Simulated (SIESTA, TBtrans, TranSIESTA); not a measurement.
# Transport through Fe chain with one bond drawn out by 2.0 Å, part 5 of 5

How does Fe chain with one bond drawn out by 2.0 Å carry current as the voltage rises? The current runs along the third cell vector; the first and last atoms are layers of the leads.

SIESTA 5.4.2, TranSIESTA 5.4.2 and TBtrans 5.4.2; LDA, numerical atomic orbitals (DZP), PseudoDojo norm-conserving files converted to PSML; Green functions with half-infinite leads (the session's first sound run).

So far, conductance (G₀): step 4 (T(E) at 0 V) 0.417.

### 8. Transmission and current under bias, bias -0.6 V

This step: LDA, numerical atomic orbitals (DZP), PseudoDojo norm-conserving files converted to PSML; open system by non-equilibrium Green functions (TBtrans 5.4.2).

TBT.fdf reads:

```
TS.Voltage -0.6 eV
%block TBT.k
  1 0 0 0.0
  0 1 0 0.0
  0 0 1 0.0
%endblock TBT.k
%block TBT.Contour.line
  from -2.0125 eV to 2.0125 eV
  delta 0.025 eV
  method mid-rule
%endblock TBT.Contour.line
TBT.T.Bulk true
TBT.DOS.Gf true
TBT.T.Eig 3
TBT.Elecs.Eta 0.0001 eV
TBT.DOS.A true
TBT.Current.Orb true
%include DEV.fdf
```

Started as:

```console
OMP_NUM_THREADS=1 mpirun -n 4 tbtrans TBT.fdf > main.tbt-0.6.out
```

The log of the run:

```text
[set-up: chosen lines alone; mixer, timer, moment and ruler lines and repeats of a warning are left out throughout]
                           *  WELCOME TO TBtrans  *
reinit: Reading from file TBT.fdf
reinit: System Label: DEV
tbt: Number of transport k-points = 1
tbt: Electronic temperature (reference)             =  300.0000 K
tbt: Voltage                                        =   -0.6000 Volts
tbt:           >> Electrodes <<
tbt: >> Left
tbt:   Chemical shift                               =   -0.300000 eV
tbt:   Electronic temperature                       =  300.000000 K
[...]
Left principal cell is perfect!
 Right principal cell is perfect!
Region (4): [A]-device
  [ 5 -- 8 ]
  [ 1 -- 4 ]
  [ 5 -- 6 ]
  [ 9 -- 12 ]
  [ 7 -- 8 ]
Region (3): [TRI] device region
tbt: [memory] sum of electrode and sparse: 835.602 kB
tbt: Estimated file size of DEV.TBT_UP.nc: 2.291 MB
[...]
Currents (ensure entire Fermi function window):
Left -> Right, V [V] / I [A]: -.600000     V / -.110269E-04 A
Left -> Right, V [V] / P [W]: -.600000     V / -.343622E-05 W
[...]
tbt: Estimated file size of DEV.TBT_DN.nc: 2.291 MB
[...]
Currents (ensure entire Fermi function window):
Left -> Right, V [V] / I [A]: -.600000     V / -.854211E-05 A
Left -> Right, V [V] / P [W]: -.600000     V / -.271853E-05 W
```

The job ended after 4.2 s (4 MPI ranks of Arm Neoverse V2, shared host; peak memory 0.2 GiB).

Each spin; bias -0.6 V. Transmission against energy, zero at the mean Fermi level:

| energy (eV) | up | down |
| --- | --- | --- |
| -2.0000 | 0.203 | 0.0772 |
| -1.7500 | 0.245 | 0.0983 |
| -1.5000 | 0.282 | 0.124 |
| -1.2500 | 0.311 | 0.157 |
| -1.0000 | 0.341 | 0.191 |
| -0.7500 | 0.369 | 0.229 |
| -0.5000 | 0.399 | 0.280 |
| -0.2500 | 0.433 | 0.318 |
| 0.0000 | 0.473 | 0.365 |
| 0.2500 | 0.519 | 0.422 |
| 0.5000 | 0.573 | 0.485 |
| 0.7500 | 0.635 | 0.551 |
| 1.0000 | 0.705 | 0.615 |
| 1.2500 | 0.781 | 0.655 |
| 1.5000 | 0.923 | 0.771 |
| 1.7500 | 1.04 | 0.875 |
| 2.0000 | 1.11 | 0.932 |

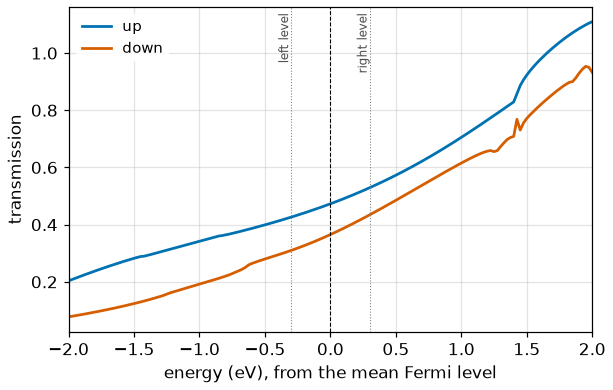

Transmission, plotted against energy.

The current is -19.6 μA for both spins, so I/V is 0.421 G0. TBtrans prints each spin apart. By hand: Landauer's sum over the window from -0.3 to 0.3 eV: T (mean of the spins) at five even points is 0.368, 0.392, 0.419, 0.449, 0.481, Simpson's rule gives a mean of 0.421, and I ≈ 77.48 µS × 0.421 × -0.6 V = -19.6 μA, with sharp Fermi edges.

### 9. The open system under bias, bias -0.9 V

This step: LDA, numerical atomic orbitals (DZP), PseudoDojo norm-conserving files converted to PSML; open system by non-equilibrium Green functions (TranSIESTA 5.4.2).

The bias moves on to -0.9 V from the last converged density.

DEV.fdf reads:

```
SystemLabel DEV
NumberOfAtoms 12
NumberOfSpecies 1
%block ChemicalSpeciesLabel
  1 26 Fe
%endblock ChemicalSpeciesLabel
LatticeConstant 1.0 Ang
%block LatticeVectors
  9.000000 0.000000 0.000000
  0.000000 9.000000 0.000000
  0.000000 0.000000 29.120000
%endblock LatticeVectors
AtomicCoordinatesFormat Ang
%block AtomicCoordinatesAndAtomicSpecies
  4.500000 4.500000 1.130000 1
  4.500000 4.500000 3.390000 1
  4.500000 4.500000 5.650000 1
  4.500000 4.500000 7.910000 1
  4.500000 4.500000 10.170000 1
  4.500000 4.500000 12.430000 1
  4.500000 4.500000 16.690000 1
  4.500000 4.500000 18.950000 1
  4.500000 4.500000 21.210000 1
  4.500000 4.500000 23.470000 1
  4.500000 4.500000 25.730000 1
  4.500000 4.500000 27.990000 1
%endblock AtomicCoordinatesAndAtomicSpecies
%block DM.InitSpin
  1 3.00
  2 3.00
  3 3.00
  4 3.00
  5 3.00
  6 3.00
  7 3.00
  8 3.00
  9 3.00
  10 3.00
  11 3.00
  12 3.00
%endblock DM.InitSpin
XC.Functional LDA
XC.Authors PW92
PAO.BasisSize DZP
PAO.EnergyShift 0.01 Ry
PAO.SplitNorm 0.15
Mesh.Cutoff 300 Ry
ElectronicTemperature 300 K
Spin polarized
MaxSCFIterations 120
SCF.MustConverge true
SCF.DM.Tolerance 0.002
SCF.H.Tolerance 0.03 eV
TS.SCF.DM.Tolerance 0.0001
TS.SCF.H.Tolerance 3.675e-04 Ry
SCF.Mixer.Method Pulay
SCF.Mixer.Weight 0.05
SCF.Mixer.History 4
WriteMullikenPop 1
%block kgrid.MonkhorstPack
  1 0 0 0.0
  0 1 0 0.0
  0 0 6 0.0
%endblock kgrid.MonkhorstPack
%block TS.Elecs
  Left
  Right
%endblock TS.Elecs
%block TS.Elec.Left
  HS ELEC.TSHS
  DM-init bulk
  chemical-potential Left
  semi-inf-direction -A3
  electrode-position 1
  bulk true
  Eta 0.0001 eV
  Out-of-core true
  tbt.Out-of-core false
%endblock TS.Elec.Left
%block TS.Elec.Right
  HS ELEC.TSHS
  DM-init bulk
  chemical-potential Right
  semi-inf-direction +A3
  electrode-position end -1
  bulk true
  Eta 0.0001 eV
  Out-of-core true
  tbt.Out-of-core false
%endblock TS.Elec.Right
%block TS.ChemPots
  Left
  Right
%endblock TS.ChemPots
%block TS.ChemPot.Left
  mu V/2
  contour.eq
    begin
      C-Left
      T-Left
    end
%endblock TS.ChemPot.Left
%block TS.Contour.C-Left
  part circle
  from -110.0 eV + V/2 to -10 kT + V/2
  points 40
  method g-legendre
%endblock TS.Contour.C-Left
%block TS.Contour.T-Left
  part tail
  from prev to inf
  points 10
  method g-fermi
%endblock TS.Contour.T-Left
%block TS.ChemPot.Right
  mu -V/2
  contour.eq
    begin
      C-Right
      T-Right
    end
%endblock TS.ChemPot.Right
%block TS.Contour.C-Right
  part circle
  from -110.0 eV - V/2 to -10 kT - V/2
  points 40
  method g-legendre
%endblock TS.Contour.C-Right
%block TS.Contour.T-Right
  part tail
  from prev to inf
  points 10
  method g-fermi
%endblock TS.Contour.T-Right
TS.Elecs.Neglect.Principal true
TS.Contours.Eq.Pole 2.5 eV
%block TS.Contours.nEq
  neq
%endblock TS.Contours.nEq
%block TS.Contour.nEq.neq
  part line
  from -|V|/2 - 5 kT to |V|/2 + 5 kT
  delta 0.02 eV
  method mid-rule
%endblock TS.Contour.nEq.neq
SaveElectrostaticPotential true
DM.UseSaveDM true
SolutionMethod transiesta
TS.Voltage -0.9 eV
TS.SCF.dQ.Converge false
TS.Contours.nEq.Eta 0.005 eV
```

Started as:

```console
OMP_NUM_THREADS=1 mpirun -n 4 siesta DEV.fdf > main.scf-0.9.out
```

The log of the run:

```text
[...]
initatomlists: Number of atoms, orbitals, and projectors:     12   228   216
siesta: k-grid: Number of k-points = 4
ts: Voltage                                         =   -0.9000 Volts
Attempting to read DM, EDM from TSDE file... Succeeded...
InitMesh: MESH = 96 x 96 x 320 = 2949120
[...]
iscf     Eharris(eV)        E_KS(eV)     FreeEng(eV)     dDmax    Ef(eV) dHmax(eV)
[...]
ts-scf:   32   -51815.509080   -51815.512354   -51815.512354  0.000267 -3.239968  0.005408
ts-q:    63.452    63.415     0.555    63.415     0.571 -0.705E-02  0.410E+02
[...]
ts-q:    63.452    63.415     0.555    63.415     0.571 -0.725E-02  0.410E+02
ts-scf:   35   -51815.511914   -51815.512339   -51815.512339  0.000030 -3.239968  0.003209
[...]
SCF Convergence by DM+H criterion
max |DM_out - DM_in|         :     0.0000301610
max |H_out - H_in|      (eV) :     0.0032089659
     Q(TS) - Q(dev)          :    -0.0072460662
SCF cycle converged after 35 iterations
Total charge                  [Q]  :    116.50503     75.48772    191.99275
Excess charge                [dQ]  : -7.24607E-03
siesta:         Total =  -40820.086976
siesta:         Fermi =      -3.239968
dhscf: Vacuum level (max, mean) =    0.404024   -0.115757 eV
Job completed
```

It took 23 s on 4 MPI ranks; peak memory 1 GiB.

Electrostatic, mean over the points within 1.5 Å of the atoms' projections. The potential energy less that at 0 V, bias -0.9 V by z:

| z (Å) | potential energy less that at 0 V, bias -0.9 V (eV) |
| --- | --- |
| 0 | -0.450 |
| 2 | -0.433 |
| 4 | -0.419 |
| 6 | -0.414 |
| 8 | -0.448 |
| 10 | -0.441 |
| 12 | -0.390 |
| 14 | -0.165 |
| 16 | 0.388 |
| 18 | 0.334 |
| 20 | 0.438 |
| 22 | 0.417 |
| 24 | 0.412 |
| 26 | 0.426 |
| 28 | 0.443 |

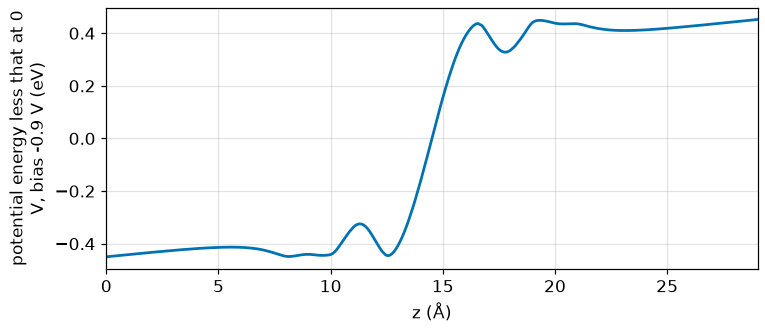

Potential energy less that at 0 V, bias -0.9 V against z.

The open region is not held to a fixed charge; it ends 0.0073 electron under neutrality, which is small.

### 10. Side by side

The runs compared:

| bias (V) | excess charge of the open region (e) |
| --- | --- |
| -0.9 | -0.00725 |
| -0.6 | -0.00662 |
| -0.3 | -0.00602 |

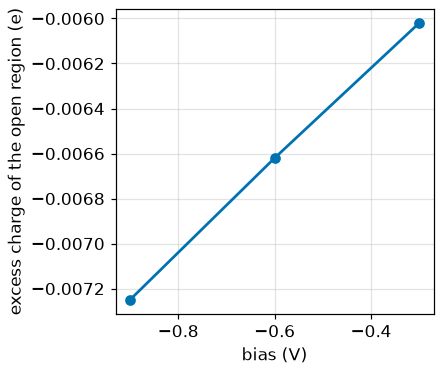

The series as plots.

The runs together. Table of potential energy less that at 0 V by z:

| z (Å) | -0.9 (eV) | -0.6 (eV) | -0.3 (eV) |
| --- | --- | --- | --- |
| 0 | -0.450 | -0.300 | -0.150 |
| 2 | -0.433 | -0.289 | -0.144 |
| 4 | -0.419 | -0.279 | -0.139 |
| 6 | -0.414 | -0.276 | -0.138 |
| 8 | -0.448 | -0.297 | -0.148 |
| 10 | -0.441 | -0.295 | -0.148 |
| 12 | -0.390 | -0.260 | -0.130 |
| 14 | -0.165 | -0.114 | -0.0581 |
| 16 | 0.388 | 0.258 | 0.130 |
| 18 | 0.334 | 0.222 | 0.111 |
| 20 | 0.438 | 0.293 | 0.147 |
| 22 | 0.417 | 0.278 | 0.140 |
| 24 | 0.412 | 0.275 | 0.138 |
| 26 | 0.426 | 0.284 | 0.142 |
| 28 | 0.443 | 0.295 | 0.148 |

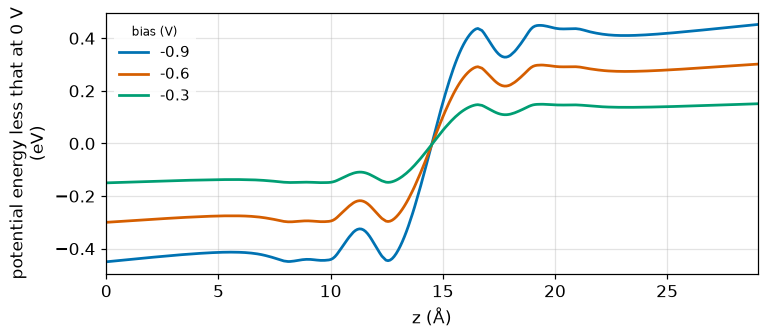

Potential energy less that at 0 V against z.

### 11. Transmission and current under bias, bias -0.9 V

This step: LDA, numerical atomic orbitals (DZP), PseudoDojo norm-conserving files converted to PSML; open system by non-equilibrium Green functions (TBtrans 5.4.2).

TBT.fdf: that of step 8 with these lines changed.

```diff
@@ -1,2 +1,2 @@
-TS.Voltage -0.6 eV
+TS.Voltage -0.9 eV
 %block TBT.k
```

Started as:

```console
OMP_NUM_THREADS=1 mpirun -n 4 tbtrans TBT.fdf > main.tbt-0.9.out
```

The log of the run:

```text
[set-up: chosen lines alone; mixer, timer, moment and ruler lines and repeats of a warning are left out throughout]
                           *  WELCOME TO TBtrans  *
reinit: Reading from file TBT.fdf
reinit: System Label: DEV
tbt: Number of transport k-points = 1
tbt: Electronic temperature (reference)             =  300.0000 K
tbt: Voltage                                        =   -0.9000 Volts
tbt:           >> Electrodes <<
tbt: >> Left
tbt:   Chemical shift                               =   -0.450000 eV
tbt:   Electronic temperature                       =  300.000000 K
[...]
Left principal cell is perfect!
 Right principal cell is perfect!
Region (4): [A]-device
  [ 5 -- 8 ]
  [ 1 -- 4 ]
  [ 5 -- 6 ]
  [ 9 -- 12 ]
  [ 7 -- 8 ]
Region (3): [TRI] device region
tbt: [memory] sum of electrode and sparse: 835.602 kB
tbt: Estimated file size of DEV.TBT_UP.nc: 2.291 MB
[...]
Currents (ensure entire Fermi function window):
Left -> Right, V [V] / I [A]: -.900000     V / -.166216E-04 A
Left -> Right, V [V] / P [W]: -.900000     V / -.790172E-05 W
[...]
tbt: Estimated file size of DEV.TBT_DN.nc: 2.291 MB
[...]
Currents (ensure entire Fermi function window):
Left -> Right, V [V] / I [A]: -.900000     V / -.130092E-04 A
Left -> Right, V [V] / P [W]: -.900000     V / -.635358E-05 W
```

Wall time 4.2 s (4 MPI ranks); peak memory 0.21 GiB.

Each spin; bias -0.9 V. Transmission against energy, zero at the mean Fermi level:

| energy (eV) | up | down |
| --- | --- | --- |
| -2.0000 | 0.199 | 0.0768 |
| -1.7500 | 0.239 | 0.0981 |
| -1.5000 | 0.272 | 0.124 |
| -1.2500 | 0.306 | 0.157 |
| -1.0000 | 0.338 | 0.188 |
| -0.7500 | 0.370 | 0.224 |
| -0.5000 | 0.399 | 0.277 |
| -0.2500 | 0.433 | 0.321 |
| 0.0000 | 0.473 | 0.369 |
| 0.2500 | 0.520 | 0.425 |
| 0.5000 | 0.574 | 0.485 |
| 0.7500 | 0.637 | 0.546 |
| 1.0000 | 0.708 | 0.601 |
| 1.2500 | 0.785 | 0.659 |
| 1.5000 | 0.865 | 0.783 |
| 1.7500 | 1.05 | 0.884 |
| 2.0000 | 1.12 | 0.962 |

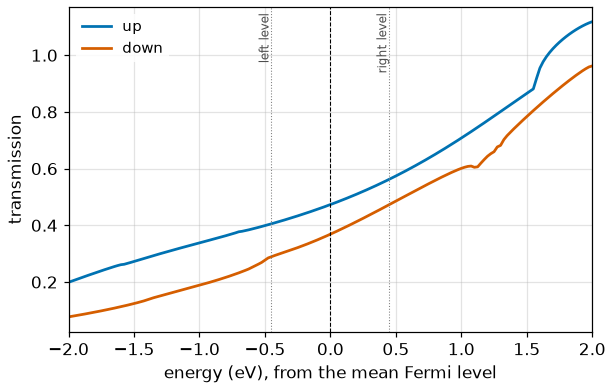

Transmission, plotted against energy.

The current is -29.6 μA for both spins, so I/V is 0.425 G0. TBtrans prints each spin apart.

### 12. Side by side

Results by setting:

| bias (V) | current (A, both spins) |
| --- | --- |
| -0.9 | -2.96e-5 |
| -0.6 | -1.96e-5 |
| -0.3 | -9.72e-6 |

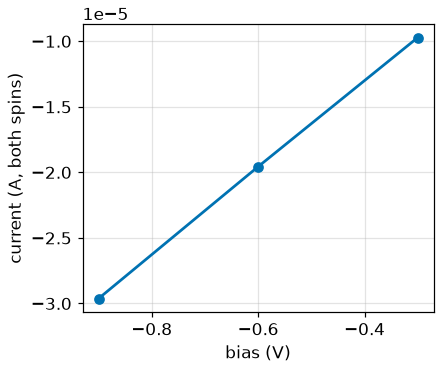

The series as plots.

The runs together, line up. Transmission, up against energy, zero at the mean Fermi level:

| energy (eV) | -0.9 | -0.6 | -0.3 |
| --- | --- | --- | --- |
| -2.000 | 0.199 | 0.203 | 0.207 |
| -1.500 | 0.272 | 0.282 | 0.286 |
| -1.000 | 0.338 | 0.341 | 0.344 |
| -0.500 | 0.399 | 0.399 | 0.399 |
| 0.000 | 0.473 | 0.473 | 0.473 |
| 0.500 | 0.574 | 0.573 | 0.572 |
| 1.000 | 0.708 | 0.705 | 0.703 |
| 1.500 | 0.865 | 0.923 | 0.931 |
| 2.000 | 1.12 | 1.11 | 1.10 |

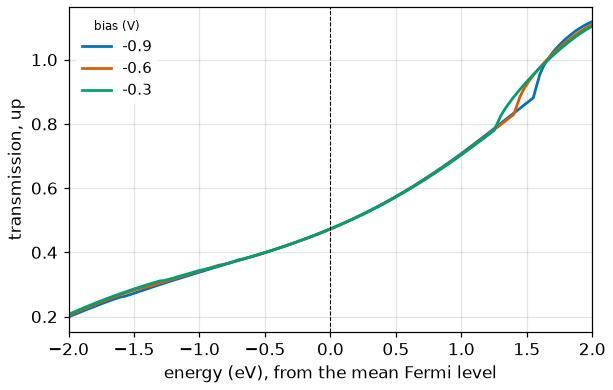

Transmission, up, plotted against energy.

### 13. Current against voltage

This step: LDA, numerical atomic orbitals (DZP), PseudoDojo norm-conserving files converted to PSML; open system by non-equilibrium Green functions (SIESTA post-processed).

The currents of all voltages are gathered, beside the estimate that a fixed zero-bias T(E) would give.

The current through one cell, both spins by bias:

| bias (V) | self-consistent (μA) | from the zero-bias transmission (μA) |
| --- | --- | --- |
| 0.000 | 0 | 0 |
| -0.300 | -9.72 | -9.71 |
| -0.600 | -19.6 | -19.5 |
| -0.900 | -29.6 | -29.4 |

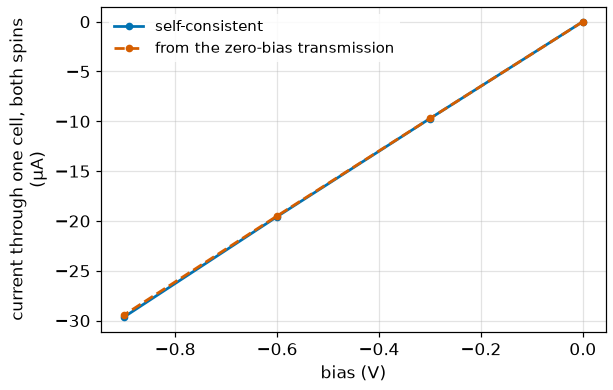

Current through one cell, both spins, plotted against bias.

### 14. Results

| Quantity | Value |
| --- | --- |
| conductance, first run | 0.417 G₀ |
| current at -0.9 V, first run | -29.6 μA |

What this shows: The junction conducts 0.417 G0 at zero bias and carries -29.6 μA at -0.9 V. The junction passes 16 % of what the lead's channels allow (their thermal mean is 2.69). Its spin polarisation (up − down)/(up + down) at the Fermi level is 13 %, and it runs from 12 to 14 % within 0.08 eV. At -0.9 V the self-consistent current is 1.0 times what the zero-bias transmission gives. The geometry stands as built, unrelaxed; at zero bias the first case bears forces up to 2.0 eV/Å on atoms away from the electrode layers. The leads are evenly spaced chains of single atoms, an idealisation: real ones can dimerise or buckle.

[Logs are printed without paths, hosts, clocks, repeated set-up lines and the standing remarks that a program may print on its own settings, such as how far it seeks lower states.]

[Hosts, paths, dates, database ids (printed as entryN), source tags and the programs' standing remarks are cut or masked in the printed files.]

[The hand estimate by Mott's formula is printed only where it lies within 25 % of the full integral.]
